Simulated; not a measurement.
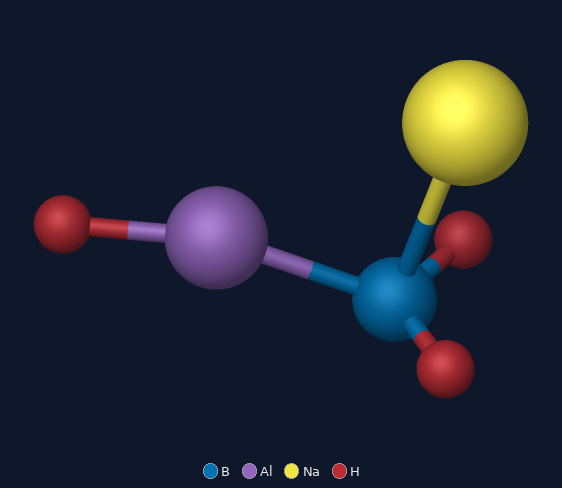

Rendered structure (ball-and-stick style).

Computed geometry: PBE0-D4/def2-TZVP optimisation. No frequency run is at hand to confirm it as a minimum.

Describe the molecule.

The molecule is AlBH3Na. The point group is Cs.

More results for the same structure follow; atom numbers are the same in all pictures, views and colours differ.

### Geometry

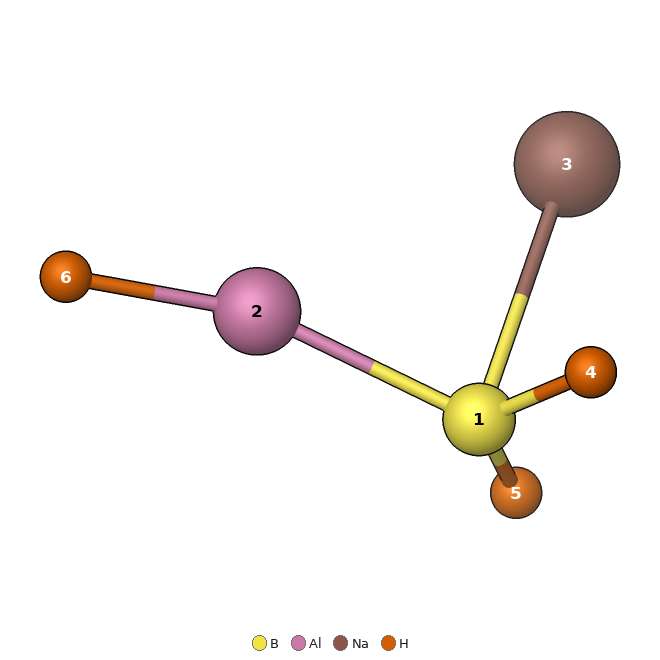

No frequency run is at hand to confirm it as a minimum.

Estimate the angles Al2–B1–Na3, Al2–B1–H4, Na3–B1–H4, H4–B1–H5, B1–Al2–H6.

```json
{"angle": "Al2–B1–Na3", "degrees": "86.2"}
{"angle": "Al2–B1–H4", "degrees": "119.0"}
{"angle": "Na3–B1–H4", "degrees": "82.5"}
{"angle": "H4–B1–H5", "degrees": "118.4"}
{"angle": "B1–Al2–H6", "degrees": "161.8"}
```

### Electronic properties

No frequency run is at hand to confirm it as a minimum. Level of theory: RKS PBE0-D4/def2-TZVPP.

> What is the HOMO–LUMO gap?

3.06 eV.

> Give the HOMO energy (Kohn–Sham orbital) at this level.

−4.41 eV.

### Dipole moment

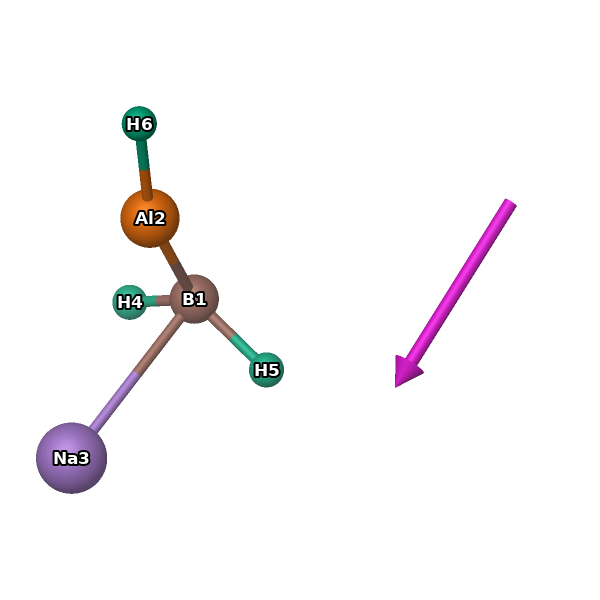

The arrow beside the molecule shows the direction of the dipole moment, from the negative to the positive end (its length means nothing). No frequency run is at hand to confirm it as a minimum. Method: RKS PBE0-D4/def2-TZVP.

> Estimate the dipole moment.

5.26 D; it points from the side of H6 to the side of Na3 (the outermost atoms at the two ends).

### Charges

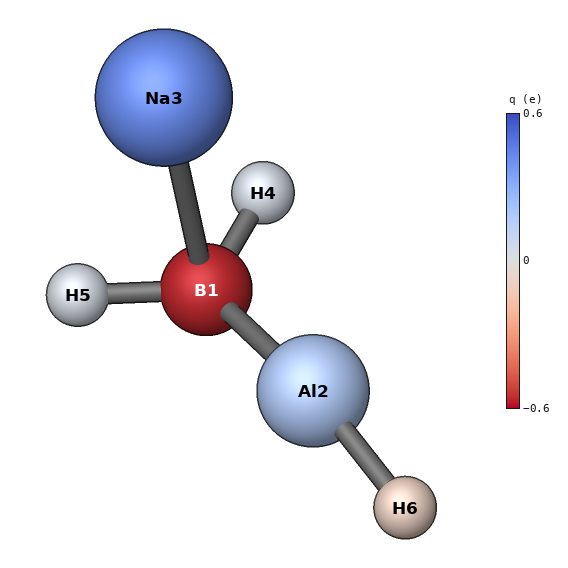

Atoms are coloured by their Mulliken charges. No frequency run is at hand to confirm it as a minimum. Properties computed with RKS PBE0-D4/def2-TZVP.

Give the Mulliken charges atom by atom.

```tsv
atom	value (e)
B1	−0.55
Al2	0.16
Na3	0.41
H4	0.03
H5	0.03
H6	−0.08
```

Mulliken values depend strongly on the basis set and can even reverse the polarity of a bond.

Wall times with 6 atoms in the input: PBE0-D4/def2-TZVPP, 1.8 s; PBE0-D4/def2-TZVP, 15 s. They ran on 2 threads of Arm Neoverse V2. Launch command: `dft run in.yaml --threads 2 --pin off --events-out ev --progress --plain --max-ram 4352MiB`. Each time covers all that its run computed. The hosts were shared, and the program was a development build.
